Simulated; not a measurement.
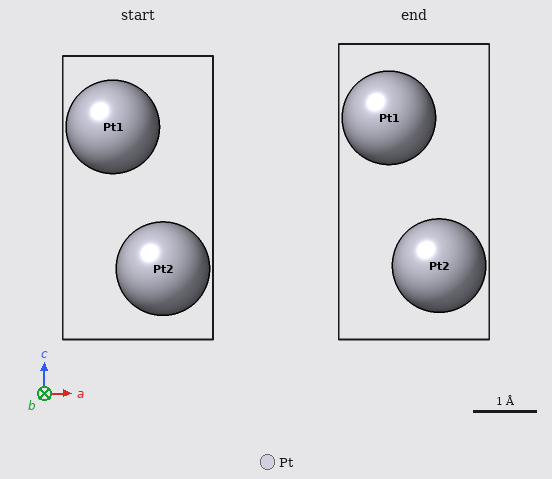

The structure of crystalline Pt (built on the hcp type) (coarse preliminary run) before (left) and after (right) a relaxation, at one scale.

A spheres-only model of the cell of the calculation, seen along the b axis.

Computed with DFT PBE, scalar-relativistic, plane waves, PAW.

Input file:
```yaml
crystal:
  lattice:
    - [2.7716678567, 0.0, 0.0]
    - [-1.3858339283, 2.4003347747, 0.0]
    - [0.0, 0.0, 4.5270574992]
  atoms:
    - { symbol: Pt, position: [0.3333333333, 0.6666666667, 0.75] }
    - { symbol: Pt, position: [0.6666666667, 0.3333333333, 0.25] }
basis:
  ecutwfc: 420
  ecutrho_ratio: 4
kpoints:
  mp_grid: { grid: [8, 8, 4] }
hamiltonian:
  xc: pbe
scf:
  occupations: { method: gaussian, width: 0.05 }
output:
  forces: true
  stress: true
  eigenvalues: true
relax:
  f_tol: 0.03
  max_steps: 60
  cell: { stress_tol: 0.3 }
```

> What changed between the two?

Over 4 accepted moves (5 points after the start) the energy falls by 69.5 meV per cell of the calculation. All forces vanish by symmetry, so only the cell relaxes. The pressure goes from 12.16 to −0.03 GPa. The SCF was repeated once at an unchanged geometry on a basis and grid sized afresh for the cell, which shifted the energy by 0.5 meV per cell of the calculation at most. The atoms keep their places relative to the cell (all moves are under 0.005 Å). Cell: a = b 2.772 → 2.776 Å (+0.2 %), c 4.527 → 4.719 Å (+4.2 %). Volume +4.6 %. Some distances before and after: Pt1–Pt2 2.772 → 2.853 Å, Pt1–Pt1 2.772 → 2.776 Å. The space group stays P6_3/mmc (No. 194).

Time and hardware: the PBE cell relaxation behind this (2 atoms in its input) needed 3.3 s of wall time on 2 threads (processor not recorded). The program was a development build.
